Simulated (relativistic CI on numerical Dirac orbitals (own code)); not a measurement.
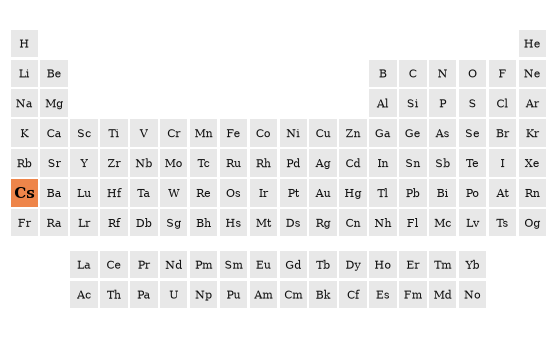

Figure 1. The place of caesium in the periodic table.

**Cs⁺: relativistic CI calculation**

Cs⁺. Level asked for: Dirac-Coulomb-Breit CI, KLI orbitals optimised for each configuration, model QED (radiative potential, 1s self-energy scaled to tabulated hydrogen-like ionisation energies), numerical settings as typed (relativistic CI on numerical Dirac orbitals, in-house).

**The input**
```
atom Cs  Z=55  charge=1  electrons=54
nucleus A=133  rms_radius_fm=4.8041
hamiltonian dirac-coulomb  breit=on  qed=on  c_scale=1
orbitals kli  potential=per-configuration
slater_scale 1
correlation none
mixing on
grid step=0.0125 r_max=100.6
scf mixing=0.4 start=green max_iterations=96 tolerance=2e-08 node_fill=0.05
configurations
  [Kr] 4d10 5s2 5p6
  [Kr] 4d10 5s2 5p5 5d
  [Kr] 4d10 5s2 5p6
end
```

Launched within a batch (the task file carries these settings):
```bash
python <driver script> task.json out
```

The program writes its results to a structured record and prints no log; tables and figures of this report are taken from that record.

**What the run reported**

| quantity | value |
| --- | --- |
| outcome | refused by the program |
| hardware | 1 CPU thread, shared host |

**Diagnosis**

The input is odd on purpose: configuration. The program refused the input; the driver noted: a configuration is listed twice.
